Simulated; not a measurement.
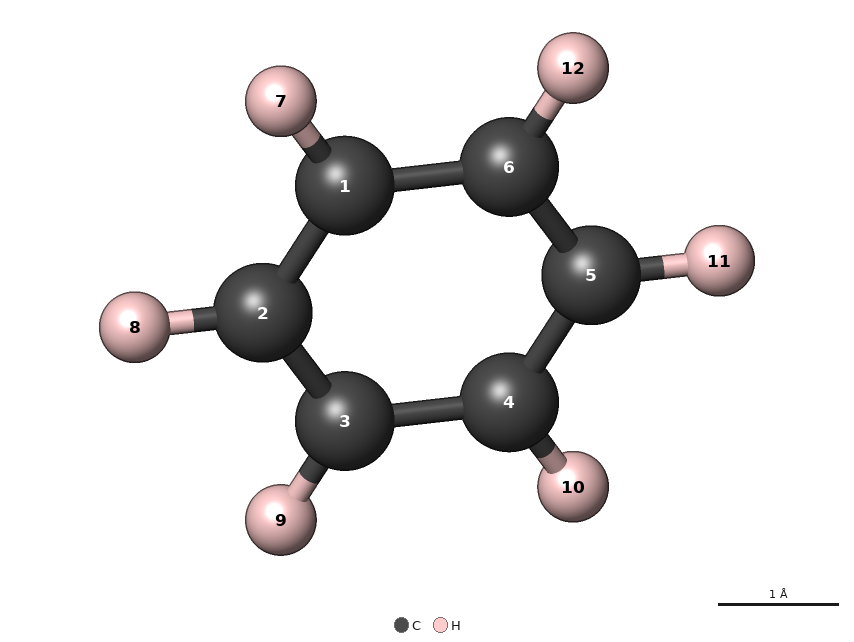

Simulated data, not a measurement (program: the program).

Orthographic view with a scale bar. Charge +1, doublet. Geometry: a fixed input geometry, not necessarily a minimum.

Reconstruct the coordinates (Å) as seen: x to the right, y up, z towards the viewer, origin at the mean of the atomic positions.

```xyz
12
C6H6
C   -0.69   0.91   0.82
C   -1.37  -0.16   0.22
C   -0.69  -1.06  -0.60
C    0.69  -0.91  -0.82
C    1.37   0.16  -0.22
C    0.69   1.06   0.60
H   -1.22   1.61   1.45
H   -2.44  -0.28   0.39
H   -1.22  -1.89  -1.07
H    1.22  -1.61  -1.45
H    2.44   0.28  -0.39
H    1.22   1.89   1.07
```
